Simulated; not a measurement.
## CsPbCl3 (Pm-3m): a band-gap study from PBE to G0W0 at the band limit

The study climbs from cheap functionals to G0W0 on CsPbCl3 (Pm-3m) and then asks what each convergence step is worth.

Main program and level: unnamed code; density functionals, hybrids, G0W0, plane waves, PAW.

### Step 1. The structure

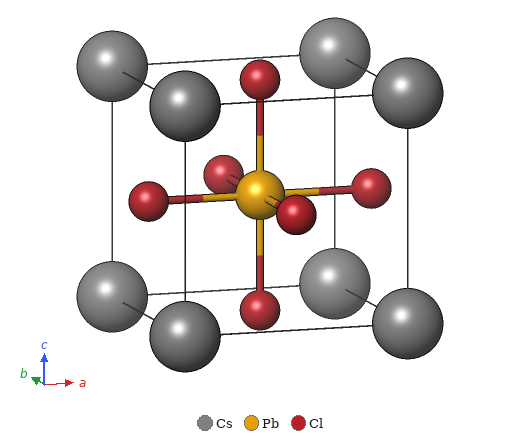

Start, viewed slightly off an axis; caesium grey, lead orange, chlorine red. Some periodic images of atoms are drawn too.

The cell and positions come from the Crystallography Open Database and are kept as given unless a step says otherwise. Spin-orbit coupling is left out unless a step names it. The default PAW set here is soft_2. Its files were made with PBE.

### Step 2. PBE bands

The cheap functional maps the bands first; the places of the edges decide which points the dearer methods must see.

This step: DFT, PBE, plane waves, PAW.

input.yaml

```yaml
crystal:
  lattice:
    - [5.605, 0.0, 0.0]
    - [0.0, 5.605, 0.0]
    - [0.0, 0.0, 5.605]
  atoms:
    - { symbol: Cs, position: [0.0, 0.0, 0.0] }
    - { symbol: Pb, position: [0.5, 0.5, 0.5] }
    - { symbol: Cl, position: [0.5, 0.5, 0.0] }
    - { symbol: Cl, position: [0.0, 0.5, 0.5] }
    - { symbol: Cl, position: [0.5, 0.0, 0.5] }
kpoints:
  mp_grid: { grid: [4, 4, 4] }
  band_path:
    path:
      - [[0.0, 0.0, 0.0], [0.0, 0.5, 0.0], [0.5, 0.5, 0.0], [0.0, 0.0, 0.0], [0.5, 0.5, 0.5], [0.0, 0.5, 0.0]]
      - [[0.5, 0.5, 0.5], [0.5, 0.5, 0.0]]
    npoints: 10
hamiltonian:
  xc: pbe
scf:
  occupations: { method: fermi_dirac, width: 0.02 }
  n_extra_bands: 5
output:
  forces: true
  stress: true
  eigenvalues: true
  write_density: true
  write_potential: true
  elf: true
  volumetric_format: npy
```

The run is started by

```sh
> dft run input.yaml --threads 3 --pin off --max-ram 64512MiB --backend cuda --events-out ev --progress --plain --runs-dir out --devices 1 --max-vram 24GiB  # rebuilt from the run's record
```

Numbers of over 12 decimals in the logs are rounded to 6 here.

What it wrote:

```text
scf.n_extra_bands = 5 over 22 filled bands (N_el = 44.0): the run solves 27 bands
GPUs: using 1 of 1 available (devices: 1).
Engine: dft, x86_64-unknown-linux-gnu
Pseudopotentials: kind: paw
Pseudopotential: Cs, paw, valence charge 9, recommended cutoff 420 eV (normal), Cs.paw
Pseudopotential: Pb, paw, valence charge 14, recommended cutoff 420 eV (normal), Pb.paw
Pseudopotential: Cl, paw, valence charge 7, recommended cutoff 420 eV (normal), Cl.paw
Functional definition: PBE
  parameter kappa = 0.804
  parameter beta = 0.066725
  exchange = pbe_x(kappa = kappa, mu = beta*pi^2/3)
  correlation = pbe_c(beta = beta)
device memory: the entry about to start is reckoned to put 1.4 GiB on a device that reports 74.1 GiB free (of which the cap on the GPU budget leaves the run 24.0 GiB)
GPU FFT provider: cuFFT
GPU libraries: cuBLAS 13.8.1, cuFFT 12.4.0, cuSOLVER 12.3.2
Crystal: 5 atoms, lattice volume = 176.087 Å³
Basis set: ecut = 420 eV, 3407 PW (Γ), exchange–correlation on 80×80×80 points (8 copies of the dense FFT grid, shifted against one another)
Bands: 27, of which v1, the nominal top of the filled ones, is band 22 counted from 1 (21 counted from 0)
Symmetry: 48 space group operations
Space group: Pm-3m (ITA 221), of the structure as read, at distance tolerance 5.6e-5 Å
k-points: 10 of 64
Non-local potential: Cs, projectors of the file, l = 0: 3, l = 1: 2, l = 2: 2, l = 3: 2
Non-local potential: Pb, projectors of the file, l = 0: 2, l = 1: 2, l = 2: 2, l = 3: 2
Non-local potential: Cl, projectors of the file, l = 0: 2, l = 1: 2, l = 2: 2
PAW form: soft (Blöchl's): semilocal exchange-correlation on the pseudo side does not see the compensation charge
PAW one-centre angular grid: Cs, 194 points (default); XC on 64 Gauss nodes
PAW one-centre angular grid: Pb, 590 points (default); XC on 64 Gauss nodes
PAW one-centre angular grid: Cl, 110 points (default); XC on 64 Gauss nodes
Initial density: superposition of atomic densities (neutral atoms: chi_scale 0, normalization atom), corrected by the library's trained network
Initial wavefunctions: pseudopotential atomic-orbital guess
GPU buffer pool allocated for 64000 grid points (all kernels)
GPU transforms: local potential and band sums: pruned to the plane-wave sphere, on 40×40×40
Functional: x = pbe(κ = 0.804, μ = 0.219515), c = pbe(β = 0.066725)
SCF iter   1: F=—  HF=-20823.255557 eV  |F-HF|=—  |Δ(HF+E_count)|=         —  Δρ=5.11e-4  dr2=5.92e-4  ethr=1.77e-3  ⟨swp⟩=8.0  Hψ=1400  notcnv=0
preconditioner: auto → Resta (q_TF=auto, 2.165 Å⁻¹)  ε∞=2.9  [insulator: Δε(μ)=1.936 eV  Ē_g=13.252 eV  σ=0.020 eV  W_gap=1.00  n_scr=26 (ndim 8)  ℏωp=18.1 eV  f_vac=0.062  D(μ)=0.00/eV (n_scr^D=0)  ε∞_Penn≈2.9]
SCF iter   2: F=—  HF=-20823.254612 eV  |F-HF|=—  |Δ(HF+E_count)|=   9.45e-4  Δρ=2.55e-4  dr2=1.25e-4  ethr=1.34e-6  ⟨swp⟩=2.8  Hψ=687  notcnv=0  defer=10
SCF iter   3: F=—  HF=-20823.254598 eV  |F-HF|=—  |Δ(HF+E_count)|=   1.42e-5  Δρ=9.30e-5  dr2=1.09e-5  ethr=2.85e-7  ⟨swp⟩=2.1  Hψ=467  notcnv=0  defer=10
SCF iter   4: F=—  HF=-20823.254565 eV  |F-HF|=—  |Δ(HF+E_count)|=   3.30e-5  Δρ=3.14e-5  dr2=1.52e-6  ethr=2.48e-8  ⟨swp⟩=2.5  Hψ=428  notcnv=0  defer=10
iter 5 did not close the SCF: its close was put off for the readings that it lacked (scf_convergence_deferred on its scf_iter line)
SCF iter   5: F=-20823.254568 eV  HF=-20823.254568 eV  |F-HF|=5.43e-8  |Δ(HF+E_count)|=   3.03e-6  Δρ=5.48e-6  dr2=4.63e-8  ethr=3.44e-9  ⟨swp⟩=2.0  Hψ=460  notcnv=0  defer=10
SCF iter   6: F=-20823.254568 eV  HF=-20823.254568 eV  |F-HF|=1.15e-9  |Δ(HF+E_count)|=   7.12e-8  Δρ=5.97e-7  dr2=1.12e-9  ethr=1.05e-10  ⟨swp⟩=11.2  Hψ=2028  notcnv=0
SCF 1 converged in 6 iterations: F = -20823.254568 eV  dr2 = 1.12e-9
[...]
device memory: the entry about to start is reckoned to put 3.2 GiB on a device that reports 72.5 GiB free (of which the cap on the GPU budget leaves the run 24.0 GiB)
NSCF: frozen V_eff on 62 k-points, pencils in batches of 32, up to order 120
SCF converged after 6 iterations
Free energy (F): -20823.254568 eV
Harris-Foulkes:  -20823.254568 eV  (|F-HF|=1.15e-9)
Internal energy: -20823.254568 eV  (E = F + TS)
E sigma→0 (E₀):  -20823.254568 eV
Fermi energy:    5.074313 eV
--- Per-component energies (eV) ---
  E_band       = -234.021141
  E_kinetic    = 913.644439
  E_local      = -2668.271323  (includes V_loc(G=0)·N_el)
  E_nonlocal   = 465.775402
  E_hartree    = 1011.036717
  E_xc         = -718.582033
  E_vxc        = -627.253566  (∫ρ·V_xc dr)
  E_paw        = -17446.658782  (= ΣΔE_a)
  E_vpaw       = -339.989108  (= ΣTr[D̂ρ^β])
  E_aug_tail   = 0.000317  (compensation charges beyond the density's cutoff)
  E_ewald      = -2380.199303
  E_smearing   = -0.000000  (= −TS)
  E_closure    = 0.000000  (closes the sum)
  Σ components = -20823.254568   (vs F -20823.254568, Δ=0.00e0)
--- Forces (eV/Å), atoms counted from 1 ---
  atom   1  Cs    -0.00000000     0.00000000     0.00000000
  atom   2  Pb    -0.00000000    -0.00000000    -0.00000000
  atom   3  Cl    -0.00000000     0.00000000     0.00000000
  atom   4  Cl    -0.00000000    -0.00000000    -0.00000000
  atom   5  Cl    -0.00000000     0.00000000    -0.00000000
  max |Σ_I F_I| component: 2.75e-26 eV/Å
--- Stress (GPa, compression-positive) ---
        1.856810      -0.000000      -0.000000
        0.000000       1.856810      -0.000000
        0.000000       0.000000       1.856810
  P = ⅓ Tr σ = 1.8568 GPa (18.568 kbar)
--- Band table (eV; the first three rows and the last of 10) ---
  k-point 0: bands = [... 18 lower, 1.4707, 1.5782, 1.5782, 1.5782, 7.4573, 8.3925, 8.3925, 9.3016, ... 1 higher]
  k-point 1: bands = [... 18 lower, 1.4216, 1.5233, 1.5233, 1.6771, 7.9621, 8.7425, 8.7969, 8.9438, ... 1 higher]
  k-point 2: bands = [... 18 lower, 1.3729, 1.4678, 1.4678, 2.4264, 7.1388, 8.7951, 9.3023, 9.4428, ... 1 higher]
  k-point 9: bands = [... 18 lower, 1.8981, 1.8981, 1.8981, 4.1221, 6.0485, 6.0485, 6.0485, 9.2141, ... 1 higher]
```

Elapsed: 2.9 s, on 1 × NVIDIA H100 80GB HBM3 (shared by 3 runs) with 3 threads of AMD EPYC 7R13 (Zen 3), shared host; peak memory 1 GiB; 3 s of CPU time.

The column dr2 measures how far the density is from self-consistency, as an energy; F and HF (Harris–Foulkes) agree once it is small.

Numbers from this step:

```
pressure             : 1.857 GPa
filled bands         : 22
gap                  : 1.926 eV
valence top at       : R
conduction bottom at : R
least direct gap     : 1.926 eV
```

The gap is direct, at (0.500, 0.500, 0.500).

Electronic bands along the path, in eV, zero at the top of the highest nominally filled band:

| point | band 19 | band 20 | band 21 | band 22 | band 23 | band 24 | band 25 | band 26 |
| --- | --- | --- | --- | --- | --- | --- | --- | --- |
| Γ | -2.65 | -2.54 | -2.54 | -2.54 | 3.34 | 4.27 | 4.27 | 5.18 |
| X | -2.75 | -2.65 | -2.65 | -1.70 | 3.02 | 4.67 | 5.18 | 5.32 |
| M | -2.84 | -2.77 | -2.23 | -0.82 | 2.51 | 2.51 | 4.91 | 5.37 |
| Γ | -2.65 | -2.54 | -2.54 | -2.54 | 3.34 | 4.27 | 4.27 | 5.18 |
| R | -2.22 | -2.22 | -2.22 | 0.00 | 1.93 | 1.93 | 1.93 | 5.09 |
| X | -2.75 | -2.65 | -2.65 | -1.70 | 3.02 | 4.67 | 5.18 | 5.32 |
| jump to R | -2.22 | -2.22 | -2.22 | 0.00 | 1.93 | 1.93 | 1.93 | 5.09 |
| M | -2.84 | -2.77 | -2.23 | -0.82 | 2.51 | 2.51 | 4.91 | 5.37 |

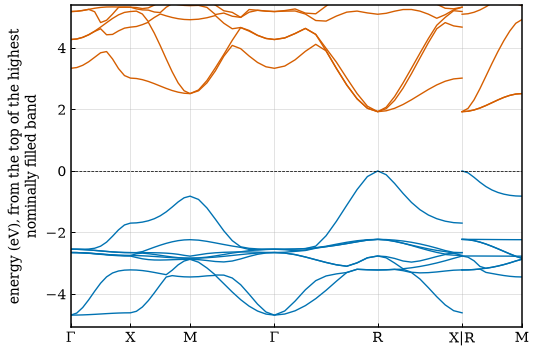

Electronic bands along the path; lines of filled and empty bands in two colours.

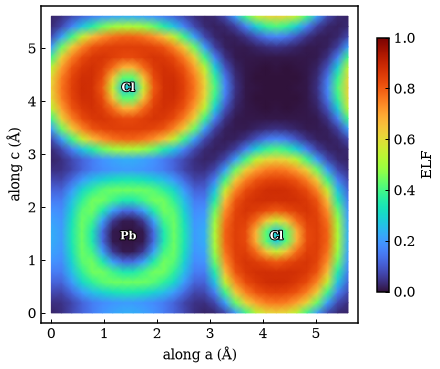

ELF in the ac plane at fractional y = 0.500, with atoms of Pb and Cl within 0.2 Å of it. It is the smooth field of the valence electrons, not physical close to the nuclei. The map starts off the cell's origin, so that atoms lie inside it.

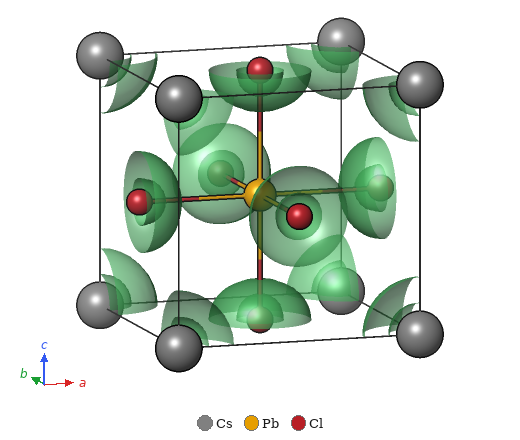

Surface of ELF = 0.82.

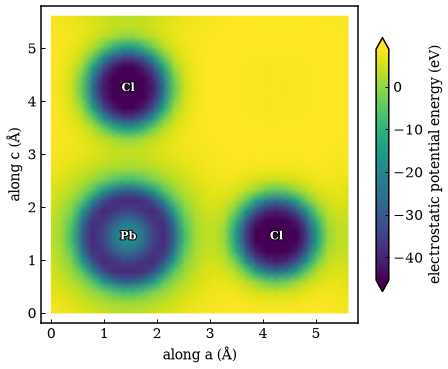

Electrostatic potential energy in the ac plane at fractional y = 0.500, with atoms of Pb and Cl within 0.2 Å of it. With pseudopotentials it is smooth inside the atoms' cores, unlike the true potential. The map starts off the cell's origin, so that atoms lie inside it.

### Step 3. LDA

Another semilocal functional, at almost no cost, to see the spread among them.

This step: DFT, LDA, plane waves, PAW.

input.yaml

```yaml
crystal:
  lattice:
    - [5.605, 0.0, 0.0]
    - [0.0, 5.605, 0.0]
    - [0.0, 0.0, 5.605]
  atoms:
    - { symbol: Cs, position: [0.0, 0.0, 0.0] }
    - { symbol: Pb, position: [0.5, 0.5, 0.5] }
    - { symbol: Cl, position: [0.5, 0.5, 0.0] }
    - { symbol: Cl, position: [0.0, 0.5, 0.5] }
    - { symbol: Cl, position: [0.5, 0.0, 0.5] }
kpoints:
  mp_grid: { grid: [4, 4, 4] }
  band_path:
    path: [[0.0, 0.0, 0.0], [0.0, 0.5, 0.0], [0.5, 0.5, 0.0], [0.5, 0.5, 0.5]]
    npoints: 1
hamiltonian:
  xc: lda
scf:
  occupations: { method: fixed }
  n_extra_bands: 5
output:
  forces: true
  stress: true
  eigenvalues: true
```

What it wrote:

```text
[...]
GPUs: using 1 of 1 available (devices: 1).
[...]
GPU FFT provider: cuFFT
GPU libraries: cuBLAS 13.8.1, cuFFT 12.4.0, cuSOLVER 12.3.2
Crystal: 5 atoms, lattice volume = 176.087 Å³
Basis set: ecut = 420 eV, 3407 PW (Γ)
Bands: 27, of which v1, the nominal top of the filled ones, is band 22 counted from 1 (21 counted from 0)
Symmetry: 48 space group operations
[...]
k-point 0: bands = [... 18 lower, 1.1918, 1.3041, 1.3041, 1.3041, 6.7638, 7.8237, 7.8237, 8.7837, ... 1 higher]
  k-point 1: bands = [... 18 lower, 1.1388, 1.2459, 1.2459, 1.3802, 7.3055, 8.1825, 8.2472, 8.4367, ... 1 higher]
  k-point 2: bands = [... 18 lower, 1.0874, 1.1861, 1.1861, 2.1080, 6.6391, 8.1835, 8.7795, 8.9499, ... 1 higher]
  k-point 9: bands = [... 18 lower, 1.6376, 1.6376, 1.6376, 3.7723, 5.5048, 5.5048, 5.5048, 8.5605, ... 1 higher]
[key lines of the parts left out:]
SCF converged after 6 iterations
Free energy (F): -20246.715288 eV
Fermi energy:    3.772330 eV
P = ⅓ Tr σ = -1.1123 GPa (-11.123 kbar)
```

Run time: 4.3 s. Hardware: 1 × NVIDIA H100 80GB HBM3 (shared by 3 runs) with 3 threads; peak memory 1 GiB; 2.7 s of CPU time.

Numbers from this step:

```yaml
pressure: -1.112 GPa
gap: 1.732 eV
valence_top_at: R
conduction_bottom_at: R
least_direct_gap: 1.732 eV
```

The gap stands −0.19 eV against PBE.

### Step 4. PBE+SOC

The many-body steps leave out spin-orbit coupling, so its effect is taken from a two-component run, with twice the bands.

This step: DFT, PBE with spin-orbit coupling, plane waves, PAW.

input.yaml, as its differences from that of step 3:

```diff
@@ -17,6 +17,9 @@
 hamiltonian:
-  xc: lda
+  xc: pbe
 scf:
   occupations: { method: fixed }
-  n_extra_bands: 5
+  n_extra_bands: 10
+magnetization:
+  noncollinear: true
+  spin_orbit: true
 output:
```

What it wrote:

```text
[...]
GPUs: using 1 of 1 available (devices: 1).
[...]
non-collinear run that drives no moment, with spin-orbit: no starting moment large enough to seed its density (crystal.atoms[].spin), no starting occupations that ask for one, no magnetisation constraint and no magnetic field, so the semilocal B_xc is pinned to zero
[...]
k-point 0: bands = [... 40 lower, 1.6106, 1.6106, 1.6106, 1.6106, 7.4495, 7.4495, 8.3814, 8.3814, ... 6 higher]
  k-point 1: bands = [... 40 lower, 1.5502, 1.5502, 1.6841, 1.6841, 7.8695, 7.8695, 8.2079, 8.2079, ... 6 higher]
  k-point 2: bands = [... 40 lower, 1.4802, 1.4802, 2.4369, 2.4369, 6.7531, 6.7531, 8.7067, 8.7067, ... 6 higher]
  k-point 9: bands = [... 40 lower, 1.8999, 1.8999, 4.1449, 4.1449, 4.8403, 4.8403, 6.4861, 6.4861, ... 6 higher]
[key lines of the parts left out:]
SCF converged after 8 iterations
Magnetization: |M| = 0.0000 μB,  M = (+0.0000, +0.0000, +0.0000) μB
Free energy (F): -20865.946244 eV
Fermi energy:    4.144855 eV
P = ⅓ Tr σ = 1.7533 GPa (17.533 kbar)
```

Wall time 3.8 s (1 × NVIDIA H100 80GB HBM3 (shared by 3 runs) with 3 threads); peak memory 1.1 GiB.

Numbers from this step:

```
pressure             : 1.753 GPa
gap                  : 0.6955 eV
valence top at       : R
conduction bottom at : R
least direct gap     : 0.6955 eV
```

The gap stands −1.23 eV against PBE.

### Step 5. r2SCAN

r2SCAN sits between gradient functionals and hybrids in what it does to gaps, at little more than semilocal cost.

This step: DFT, r2SCAN, plane waves, PAW.

input.yaml, as its differences from that of step 4:

```diff
@@ -17,9 +17,6 @@
 hamiltonian:
-  xc: pbe
+  xc: r2scan
 scf:
   occupations: { method: fixed }
-  n_extra_bands: 10
-magnetization:
-  noncollinear: true
-  spin_orbit: true
+  n_extra_bands: 5
 output:
```

What it wrote:

```text
[...]
GPUs: using 1 of 1 available (devices: 1).
[...]
GPU FFT provider: cuFFT
GPU libraries: cuBLAS 13.8.1, cuFFT 12.4.0, cuSOLVER 12.3.2
Crystal: 5 atoms, lattice volume = 176.087 Å³
Basis set: ecut = 500 eV, 4457 PW (Γ), exchange–correlation on 180×180×180 points (64 copies of the dense FFT grid, shifted against one another)
[...]
k-point 0: bands = [... 18 lower, 1.0569, 1.1693, 1.1693, 1.1693, 7.7084, 8.5144, 8.5144, 9.5095, ... 1 higher]
  k-point 1: bands = [... 18 lower, 1.0086, 1.1138, 1.1138, 1.3045, 8.2169, 8.9266, 8.9320, 9.1209, ... 1 higher]
  k-point 2: bands = [... 18 lower, 0.9603, 1.0575, 1.0575, 2.1210, 7.3283, 9.0301, 9.4541, 9.6607, ... 1 higher]
  k-point 9: bands = [... 18 lower, 1.4963, 1.4963, 1.4963, 3.9195, 6.2083, 6.2083, 6.2083, 9.5614, ... 1 higher]
[key lines of the parts left out:]
SCF converged after 6 iterations
Free energy (F): -20866.130419 eV
Fermi energy:    3.919524 eV
P = ⅓ Tr σ = 1.0634 GPa (10.634 kbar)
```

The job ended after 4.9 s (1 × NVIDIA H100 80GB HBM3 (shared by 3 runs) with 3 threads; peak memory 1.2 GiB).

This step gave:

| Property | Result |
| --- | --- |
| pressure | 1.063 GPa |
| gap | 2.289 eV |
| valence top at | R |
| conduction bottom at | R |
| least direct gap | 2.289 eV |

The gap stands +0.36 eV against PBE.

### Step 6. HSE06

HSE06 mixes in a quarter of exact exchange at short range. Exchange couples all pairs of k points, which makes a full band path dear, so levels are read on the mesh and at chosen points.

This step: DFT, HSE06, plane waves, PAW.

input.yaml, as its differences from that of step 5:

```diff
@@ -17,3 +17,3 @@
 hamiltonian:
-  xc: r2scan
+  xc: hse06
 scf:
```

What it wrote:

```text
[...]
P = ⅓ Tr σ = 1.4156 GPa (14.156 kbar)
--- Band table (eV; the first three rows and the last of 10) ---
  k-point 0: bands = [... 18 lower, 0.4673, 0.6038, 0.6038, 0.6038, 7.7665, 8.7123, 8.7123, 9.6819, ... 1 higher]
  k-point 1: bands = [... 18 lower, 0.4171, 0.5425, 0.5425, 0.8043, 8.2901, 9.1067, 9.1372, 9.3549, ... 1 higher]
  k-point 2: bands = [... 18 lower, 0.3666, 0.4803, 0.4803, 1.7452, 7.4625, 9.1536, 9.6724, 9.9242, ... 1 higher]
  k-point 9: bands = [... 18 lower, 0.9303, 0.9303, 0.9303, 3.7149, 6.3139, 6.3139, 6.3139, 9.5846, ... 1 higher]
[key lines of the parts left out:]
Free energy (F): -20833.958088 eV
Fermi energy:    3.714883 eV
```

The job ended after 23 s (1 × NVIDIA H100 80GB HBM3 (shared by 3 runs) with 3 threads; peak memory 3.2 GiB).

This step gave:

```
gap                  : 2.599 eV
valence top at       : R
conduction bottom at : R
least direct gap     : 2.599 eV
```

The gap stands +0.67 eV against PBE.

### Step 7. PBE0

PBE0 differs from HSE06 by long-range exchange, so the pair shows what that tail is worth.

This step: DFT, PBE0, plane waves, PAW.

input.yaml, as its differences from that of step 6:

```diff
@@ -17,3 +17,3 @@
 hamiltonian:
-  xc: hse06
+  xc: pbe0
 scf:
```

What it wrote:

```text
[...]
GPUs: using 1 of 1 available (devices: 1).
[...]
GPU FFT provider: cuFFT
GPU libraries: cuBLAS 13.8.1, cuFFT 12.4.0, cuSOLVER 12.3.2
Crystal: 5 atoms, lattice volume = 176.087 Å³
Basis set: ecut = 420 eV, 3407 PW (Γ), exchange–correlation on 80×80×80 points (8 copies of the dense FFT grid, shifted against one another)
[...]
P = ⅓ Tr σ = 1.4077 GPa (14.077 kbar)
--- Band table (eV; the first three rows and the last of 10) ---
  k-point 0: bands = [... 18 lower, 0.0648, 0.2040, 0.2040, 0.2040, 8.1110, 9.0695, 9.0695, 10.0417, ... 1 higher]
  k-point 1: bands = [... 18 lower, 0.0135, 0.1412, 0.1412, 0.4145, 8.6407, 9.4650, 9.4988, 9.7194, ... 1 higher]
  k-point 2: bands = [... 18 lower, -0.0378, 0.0773, 0.0773, 1.3781, 7.8033, 9.5146, 10.0398, 10.2985, ... 1 higher]
  k-point 9: bands = [... 18 lower, 0.5359, 0.5359, 0.5359, 3.3905, 6.6374, 6.6374, 6.6374, 9.9415, ... 1 higher]
[key lines of the parts left out:]
Free energy (F): -20830.562801 eV
Fermi energy:    3.390525 eV
```

Run time: 23 s. Hardware: 1 × NVIDIA H100 80GB HBM3 (shared by 3 runs) with 3 threads; peak memory 3.2 GiB; 44 s of CPU time.

This step gave:

```
gap                  : 3.247 eV
valence top at       : R
conduction bottom at : R
least direct gap     : 3.247 eV
```

The gap stands +1.32 eV against PBE.

(Part 1 of 3 ends here.)

[Paths, hosts, dates, memory and timing lines, banners, echoed tables and standing remarks are left out of the program output.]

[Logs are printed without paths, hosts, clocks, repeated set-up lines and the standing remarks that a program may print on its own settings, such as how far it seeks lower states.]

[Runs of the session that timed out or met a known fault of the program may be left out.]

[Cells called generated may have been cut or substituted from an entry of the Crystallography Open Database or the Materials Project.]

[Hosts, paths, dates, database ids (printed as entryN), source tags and the programs' standing remarks are cut or masked in the printed files.]
